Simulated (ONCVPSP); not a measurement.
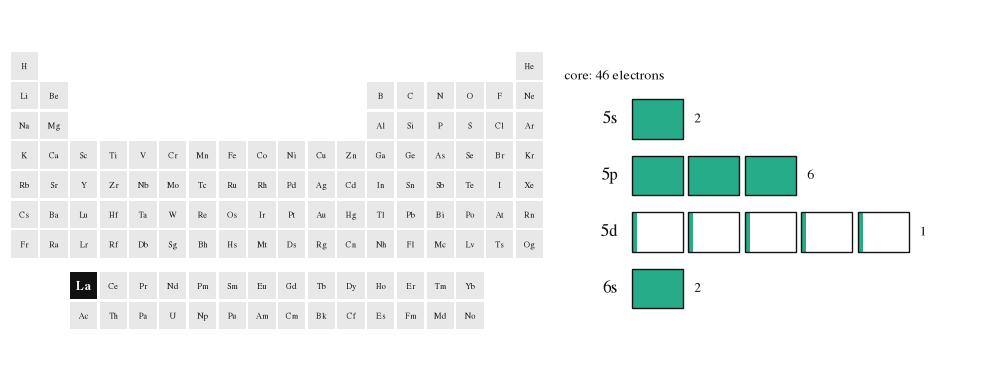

Left, the place of lanthanum in the periodic table; right, the valence shells of the reference configuration: a box for each of the 2l + 1 orbitals, shaded by the share of the shell that is filled, with the electron count at the right.

**Pseudopotential generation for La (part 1 of 2)**

- system: lanthanum (La, Z = 57), core [Kr] 4d10, reference valence 5s2 5p6 5d1 6s2, valence charge 11.
- method: ONCV potential, PBE, fully relativistic, made with ONCVPSP 4.0.1

## Input file
```
# ATOM AND REFERENCE CONFIGURATION
# atsym  z   nc   nv     iexc    psfile
  La 57.00    9    4        4      upf
#
#   n    l    f
    1    0    2.00
    2    0    2.00
    2    1    6.00
    3    0    2.00
    3    1    6.00
    3    2   10.00
    4    0    2.00
    4    1    6.00
    4    2   10.00
    5    0    2.00
    5    1    6.00
    5    2    1.00
    6    0    2.00
#
# PSEUDOPOTENTIAL AND OPTIMIZATION
# lmax
    3
#
#   l,   rc,      ep,       ncon, nbas, qcut
    0    2.70    0.00    4    7    4.90
    1    2.55    0.00    3    7    6.50
    2    3.30    0.00    4    8    4.10
    3    2.90    0.27    5    8    3.80
#
# LOCAL POTENTIAL
# lloc, lpopt,  rc(5),   dvloc0
    4    5    1.95    6.00
#
# VANDERBILT-KLEINMAN-BYLANDER PROJECTORs
# l, nproj, debl
    0    2    3.80
    1    1    3.90
    2    2    2.70
    3    3    3.10
#
# MODEL CORE CHARGE
# icmod, fcfact, rcfact
    1    0.65    0.00
#
# LOG DERIVATIVE ANALYSIS
# epsh1, epsh2, depsh
   -3.00    5.00    0.02
#
# OUTPUT GRID
# rlmax, drl
    6.00    0.01
#
# TEST CONFIGURATIONS
# ncnf
    4
# nvcnf
#   n    l    f
    4
    5    0    2.00
    5    1    6.00
    5    2    1.00
    6    0    1.00
#
    4
    5    0    2.00
    5    1    6.00
    5    2    1.00
    6    0    0.00
#
    4
    5    0    2.00
    5    1    6.00
    5    2    0.00
    6    0    0.00
#
    5
    5    0    2.00
    5    1    6.00
    5    2    1.00
    6    0    0.00
    6    1    2.00
#
```

Command:
```bash
oncvpspr.x < La.dat > La.out
```

## The program's output (extracts)
```
ONCVPSP  (Optimized Norm-Conservinng Vanderbilt PSeudopotential)
relativistic version 4.0.1

#   n    l    f        energy (Ha)
    1    0    2.00    -1.4229250D+03
    2    0    2.00    -2.2642219D+02
    2    1    6.00    -1.9834626D+02    -2.1352863D+02
    3    0    2.00    -4.8429702D+01
    3    1    6.00    -4.0037435D+01    -4.2996511D+01
    3    2   10.00    -2.9893017D+01    -3.0526026D+01
    4    0    2.00    -9.7804238D+00
    4    1    6.00    -7.1521559D+00    -7.7815577D+00
    4    2   10.00    -3.7673129D+00    -3.8765740D+00
    5    0    2.00    -1.4287179D+00
    5    1    6.00    -7.9478463D-01    -8.8693013D-01
    5    2    1.00    -1.1076073D-01    -1.1766174D-01
    6    0    2.00    -1.3521441D-01

Reference configufation results
  iterations    25
  all-electron total energy (Ha)   -8.49750716D+03

Begin loop to  construct optimized pseudo wave functions
and semi-local pseudopoentials for all angular momenta

Calculating optimized projector #   1

 for l=   0

    Fraction of norm inside rc  0.972858
    Optimizing pswf for qcut=   4.90 a_B^-1,  ecut=  12.02 Ha
    Residual kinetic energy error=  3.39D-07 Ha

    Energy error per electron        Cutoff
         Ha          eV             Ha
         0.01000     0.27211        4.83
         0.00100     0.02721        7.29
         0.00010     0.00272        8.93
         0.00001     0.00027       10.37

Calculating optimized projector #   2

 for l=   0

    Fraction of norm inside rc  0.096273
    Optimizing pswf for qcut=   4.90 a_B^-1,  ecut=  12.02 Ha
    Residual kinetic energy error=  1.08D-06 Ha

    Energy error per electron        Cutoff
         Ha          eV             Ha
         0.01000     0.27211        2.34
         0.00100     0.02721        6.96
         0.00010     0.00272        9.01
         0.00001     0.00027       10.70

Calculating optimized projector #   1

 for l=   1

    Fraction of norm inside rc  0.872983
    Optimizing pswf for qcut=   6.50 a_B^-1,  ecut=  21.15 Ha
    Residual kinetic energy error=  1.68D-08 Ha

    Energy error per electron        Cutoff
         Ha          eV             Ha
         0.01000     0.27211        7.44
         0.00100     0.02721       11.59
         0.00010     0.00272       14.46
         0.00001     0.00027       16.58

Calculating optimized projector #   1

 for l=   1

    Fraction of norm inside rc  0.900320
    Optimizing pswf for qcut=   6.50 a_B^-1,  ecut=  21.15 Ha
    Residual kinetic energy error=  1.66D-08 Ha

    Energy error per electron        Cutoff
         Ha          eV             Ha
         0.01000     0.27211        5.65
         0.00100     0.02721       11.32
         0.00010     0.00272       14.32
         0.00001     0.00027       16.51

   Wellstate for l =  2  n =  8 kap= -3
     eigenvalue =   2.5892
     asymptotic potential =   3.0892
     half-point radius =  5.1666

Calculating optimized projector #   1

 for l=   2

    Fraction of norm inside rc  0.660434
    Optimizing pswf for qcut=   4.10 a_B^-1,  ecut=   8.41 Ha
    Residual kinetic energy error=  1.39D-06 Ha

    Energy error per electron        Cutoff
         Ha          eV             Ha
         0.01000     0.27211        3.98
         0.00100     0.02721        5.43
         0.00010     0.00272        6.61
         0.00001     0.00027        7.57

Calculating optimized projector #   2

 for l=   2

    Fraction of norm inside rc  0.235165
    Optimizing pswf for qcut=   4.10 a_B^-1,  ecut=   8.41 Ha
    Residual kinetic energy error=  6.42D-04 Ha

    Energy error per electron        Cutoff
         Ha          eV             Ha
         0.01000     0.27211        5.87
         0.00100     0.02721        7.88
         0.00010     0.00272       16.51
         0.00001     0.00027       26.40

   Wellstate for l =  2  n =  8 kap=  2
     eigenvalue =   2.5823

Calculating optimized projector #   1

 for l=   2

    Fraction of norm inside rc  0.679539
    Optimizing pswf for qcut=   4.10 a_B^-1,  ecut=   8.41 Ha
    Residual kinetic energy error=  1.78D-06 Ha

    Energy error per electron        Cutoff
         Ha          eV             Ha
         0.01000     0.27211        4.09
         0.00100     0.02721        5.54
         0.00010     0.00272        6.69
         0.00001     0.00027        7.66

Calculating optimized projector #   2

 for l=   2

    Fraction of norm inside rc  0.236170
    Optimizing pswf for qcut=   4.10 a_B^-1,  ecut=   8.41 Ha
    Residual kinetic energy error=  7.17D-04 Ha

    Energy error per electron        Cutoff
         Ha          eV             Ha
         0.01000     0.27211        5.96
         0.00100     0.02721        8.00
         0.00010     0.00272       17.08
         0.00001     0.00027       26.77

WARNING wellstate: localized bound state found for n= 4 l= 3
WARNING this state with energy -0.15529208
WARNING will be used for the first projector

   Wellstate for l =  3  n =  8 kap= -4
     eigenvalue =   2.9447
     asymptotic potential =   3.4447
     half-point radius =  5.4324

   Wellstate for l =  3  n =  9 kap= -4
     eigenvalue =   6.0447
     asymptotic potential =   6.5447
     half-point radius =  4.5211

Calculating optimized projector #   1

 for l=   3

    Fraction of norm inside rc  0.971699
    Optimizing pswf for qcut=   3.80 a_B^-1,  ecut=   7.22 Ha
    Residual kinetic energy error=  3.57D-01 Ha

    Energy error per electron        Cutoff
         Ha          eV             Ha
         0.01000     0.27211       28.07
         0.00100     0.02721       31.89
         0.00010     0.00272       35.47
         0.00001     0.00027       44.37

Calculating optimized projector #   2

 for l=   3

    Fraction of norm inside rc  0.185532
    Optimizing pswf for qcut=   3.80 a_B^-1,  ecut=   7.22 Ha
    Residual kinetic energy error=  1.22D+00 Ha

    Energy error per electron        Cutoff
         Ha          eV             Ha
         0.01000     0.27211       38.44
         0.00100     0.02721       42.68
         0.00010     0.00272       50.97
         0.00001     0.00027       63.42

Calculating optimized projector #   3

 for l=   3

    Fraction of norm inside rc  0.184546
    Optimizing pswf for qcut=   3.80 a_B^-1,  ecut=   7.22 Ha
    Residual kinetic energy error=  1.97D+00 Ha

    Energy error per electron        Cutoff
         Ha          eV             Ha
         0.01000     0.27211       47.71
         0.00100     0.02721       52.38
         0.00010     0.00272       61.09
         0.00001     0.00027       74.23

   Wellstate for l =  3  n =  4 kap=  3
     eigenvalue =   0.2700

   Wellstate for l =  3  n =  8 kap=  3
     eigenvalue =   2.9346

   Wellstate for l =  3  n =  9 kap=  3
     eigenvalue =   6.0429

Calculating optimized projector #   1

 for l=   3

    Fraction of norm inside rc  0.973547
    Optimizing pswf for qcut=   3.80 a_B^-1,  ecut=   7.22 Ha
    Residual kinetic energy error=  3.63D-01 Ha

    Energy error per electron        Cutoff
         Ha          eV             Ha
         0.01000     0.27211       28.12
         0.00100     0.02721       31.92
         0.00010     0.00272       35.50
         0.00001     0.00027       44.36

Calculating optimized projector #   2

 for l=   3

    Fraction of norm inside rc  0.186115
    Optimizing pswf for qcut=   3.80 a_B^-1,  ecut=   7.22 Ha
    Residual kinetic energy error=  1.21D+00 Ha

    Energy error per electron        Cutoff
         Ha          eV             Ha
         0.01000     0.27211       38.44
         0.00100     0.02721       42.68
         0.00010     0.00272       50.97
         0.00001     0.00027       63.42

Calculating optimized projector #   3

 for l=   3

    Fraction of norm inside rc  0.185121
    Optimizing pswf for qcut=   3.80 a_B^-1,  ecut=   7.22 Ha
    Residual kinetic energy error=  1.99D+00 Ha

    Energy error per electron        Cutoff
         Ha          eV             Ha
         0.01000     0.27211       47.72
         0.00100     0.02721       52.39
         0.00010     0.00272       61.09
         0.00001     0.00027       74.23

Construct Vanderbilt / Kleinmman-Bylander projectors

B matrix Hermiticity error, ll=  0  kap= -1
   1   2    8.4089D-05

  Orthonormal projector coefficients -1.6769E+00  1.3807E+00

B matrix Hermiticity error, ll=  2  kap= -3
   1   2    9.1816D-05

  Orthonormal projector coefficients  2.0540E+00 -1.6150E+00

B matrix Hermiticity error, ll=  2  kap=  2
   1   2    9.5250D-05

  Orthonormal projector coefficients  6.8206E+00 -1.6500E+00

B matrix Hermiticity error, ll=  3  kap= -4
   1   2   -2.4599D-04
   1   3    4.8748D-04
   2   3    1.6253D-04

  Orthonormal projector coefficients -2.5702E+01 -1.1362E+01 -4.1794E+00

B matrix Hermiticity error, ll=  3  kap=  3
   1   2   -2.4951D-04
   1   3    4.9332D-04
   2   3    1.6309D-04

  Orthonormal projector coefficients -2.5567E+01 -1.1349E+01 -4.1984E+00

 Orthonormal scalar projector coefficients, l =  1
 -1.7009E+00 -6.9665E-03

 Orthonormal spin-orbit projector coefficients, l =  1
  2.4983E-01 -9.4858E-02

 Orthonormal scalar projector coefficients, l =  2
  3.9556E+00 -1.6289E+00  4.9870E-03 -1.1251E-04

 Orthonormal spin-orbit projector coefficients, l =  2
 -1.9135E+00  2.0972E-02 -6.3623E-03  6.2931E-03

 Orthonormal scalar projector coefficients, l =  3
 -2.5644E+01 -1.1357E+01 -4.1876E+00 -9.7253E-05 -1.1194E-05 -7.8813E-08

 Orthonormal spin-orbit projector coefficients, l =  3
 -7.5181E-02  2.8361E-02  8.6241E-03  3.9439E-03 -2.5003E-03 -2.1374E-05

Model core correction analysis
  based on d2Exc/dn_idn_j

d2excae - all-electron derivatives

   -2.119947D-02   -1.799071D-02   -6.893226D-03   -1.360647D-03
   -1.799842D-02   -1.745072D-02   -9.145810D-03   -1.606047D-03
   -7.001540D-03   -9.412143D-03   -9.667208D-03   -2.866306D-03
   -1.530361D-03   -2.089466D-03   -3.804902D-03   -2.138616D-03

d2excps - pseudofunction derivatives with no core correction

   -3.650304D-02   -2.588508D-02   -9.554629D-03   -2.706960D-03
   -2.589777D-02   -2.520306D-02   -1.280533D-02   -2.224842D-03
   -9.727140D-03   -1.322991D-02   -1.320310D-02   -3.627691D-03
   -2.978291D-03   -2.995450D-03   -5.124608D-03   -2.816978D-03

rms 2nd derivative error    5.488027E-03

Polynomial model core charge

d2excps - pseudofunction derivatives with core correction

   -2.172522D-02   -2.082164D-02   -8.926728D-03   -1.267709D-03
   -2.083358D-02   -2.292298D-02   -1.261606D-02   -1.720438D-03
   -9.099120D-03   -1.304055D-02   -1.324924D-02   -3.541537D-03
   -1.537998D-03   -2.490818D-03   -5.038067D-03   -2.672918D-03

rms 2nd derivative error    2.440456E-03

Pseudoatom total energy  -31.961529

Diagnostic tests using Vanderbilt-Kleinman-Bylander pseudopotentials
  relativistic with J = L +/- 1/2 projectors

   l  kap   rcore       rmatch      e in        delta e    norm test   slope test

   0  -1   2.7078737   2.7900906  -1.4287179   0.0000007   1.0001164   1.0001085
   0  -1   2.7078737   2.7900906  -0.1352144   0.0000006   1.0000144   1.0000113

   1  -2   2.5506367   2.6280795  -0.7947846  -0.0000025   0.9999961   0.9999998
   1   1   2.5506367   2.6280795  -0.8869301  -0.0000015   0.9999981   0.9999962

   2  -3   3.3186370   3.4193980  -0.1107607  -0.0000002   1.0000345   1.0000420
   2   2   3.3186370   3.4193980  -0.1176617   0.0000007   1.0000757   1.0000760
   2  -3   3.3186370   3.4193980   2.5892393   0.0000038   1.0000632   1.0000632
   2   2   3.3186370   3.4193980   2.5813316   0.0000056   1.0000811   1.0000811

   3  -4   2.9094050   2.9977408  -0.1552921  -0.0000002   0.9987827   0.9987897
   3   3   2.9094050   2.9977408  -0.1654192  -0.0000001   0.9987540   0.9987510
run_diag_r: lschvkbbe ERROR   2   3  -4  60  2.94470792E+00  3.28917871E+00
   3  -4   2.9094050   2.9977408   2.9447079   0.3444708  31.8117158   1.5114906
run_diag_r: lschvkbbe ERROR   2   3   3  60  2.94292211E+00  3.28721433E+00
   3   3   2.9094050   2.9977408   2.9429221   0.3442922  31.1249689   1.8327462
   3  -4   2.9094050   2.9977408   6.0447079   0.0000949   1.0013218   1.0013218
   3   3   2.9094050   2.9977408   6.0422520   0.0000964   1.0014476   1.0014476

Diagnostic tests using Vanderbilt-Kleinman-Bylander pseudopotentials
  relativistic with scalar and spin-orbit non-local projectors

   l  kap   rcore       rmatch      e in        delta e    norm test   slope test

   0  -1   2.7078737   2.7900906  -1.4287179   0.0000007   1.0001164   1.0001085
   0  -1   2.7078737   2.7900906  -0.1352144   0.0000006   1.0000144   1.0000113

   1  -2   2.5506367   2.6280795  -0.7947846  -0.0000025   0.9999961   0.9999998
   1   1   2.5506367   2.6280795  -0.8869301  -0.0000015   0.9999981   0.9999962

   2  -3   3.3186370   3.4193980  -0.1107607   0.0000047   1.0000254   1.0000766
   2   2   3.3186370   3.4193980  -0.1176617   0.0000061   1.0000653   1.0001083
   2  -3   3.3186370   3.4193980   2.5892393   0.0000232   1.0000686   1.0000686
   2   2   3.3186370   3.4193980   2.5813316   0.0000243   1.0000866   1.0000866
```

(Continued in part 2.) Outcome of the run: generated, with a ghost state.

Run time: the ONCVPSP run behind this took 10 s (wall time) on one thread (processor not recorded).
